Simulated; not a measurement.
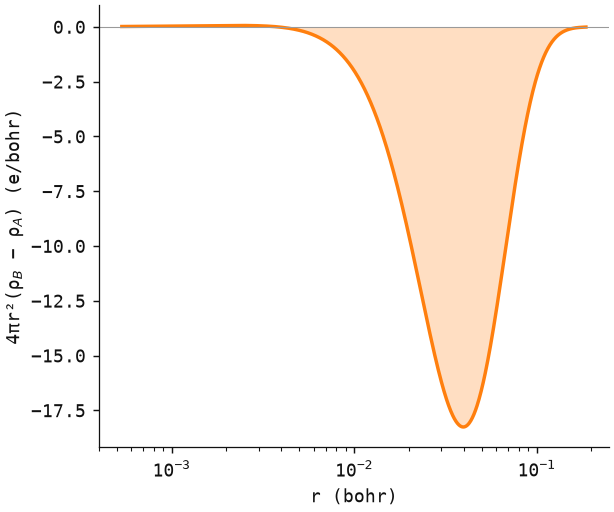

Two charge states of plutonium were computed: Pu⁸⁷⁺ in [He] 2s2 2p3 (high spin); Pu⁸⁸⁺ in [He] 2s2 2p2 (high spin). Theory: scalar-relativistic Kohn-Sham, LDA (Slater exchange, Perdew-Wang correlation), spin-polarised, spherical densities, finite nucleus (computed with the in-house radial solver).

The plot shows the radial density of run B less that of run A; on the logarithmic r axis, areas aren't charges.

Question: Which run is A and which is B? Where does the charge move?

Answer: A is Pu⁸⁷⁺ in [He] 2s2 2p3 (high spin); B is Pu⁸⁸⁺ in [He] 2s2 2p2 (high spin). B holds hardly more charge than A anywhere and 1.0 electrons fewer where it is negative (most at r = 0.040 bohr), a net change of −1. The energy of B less that of A is 29.07 keV.

Two timed runs behind this took 0.08 s of wall time each, on one thread (processor not recorded).
